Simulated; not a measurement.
```
CELL_PARAMETERS angstrom
3.43968 0.00000 0.00000
0.00000 3.43968 0.00000
0.00000 0.00000 5.02739
ATOMIC_POSITIONS crystal
Si 0.50000 0.00000 0.70166
Si 0.00000 0.50000 0.29834
Si 0.50000 0.50000 0.00000
C 0.00000 0.00000 0.50000
```

Space group P-4m2; a structure generated by program, which may or may not match a known phase.

Theory: DFT PBE, scalar-relativistic, plane waves, PAW.

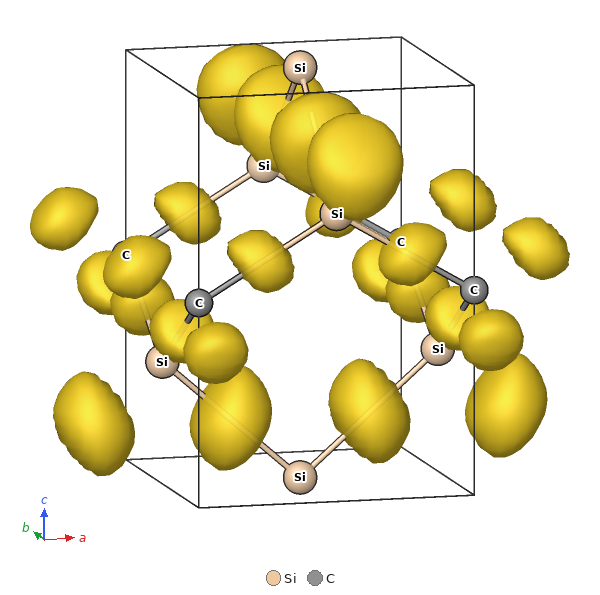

Si₃C. Isosurface of the ELF at 0.85 (yellow), seen slightly off an axis. Only the valence region is drawn (cores and ρ < 0.01 e/Å³ removed). Sticks mark near contacts.

> Where are the electrons localised?

At this value the surface marks out four regions between bonded C–Si atoms and four regions between bonded Si–Si atoms, counted in one cell of 4 atoms. Any copies at cell faces, edges or corners count once.

Values along some short contacts:
Si–C (2.00 Å): the ELF peaks at about 0.90 between the atoms. Si–Si (2.28 Å): the ELF peaks at about 0.95 between the atoms.

Run time: the PBE single point behind this (4 atoms in its input) took 4.4 min on one thread of Intel Xeon at 2.5 GHz (Skylake/Cascade Lake), with a peak memory of 0.53 GiB. The host was shared, so the time is rough. The program was a development build.
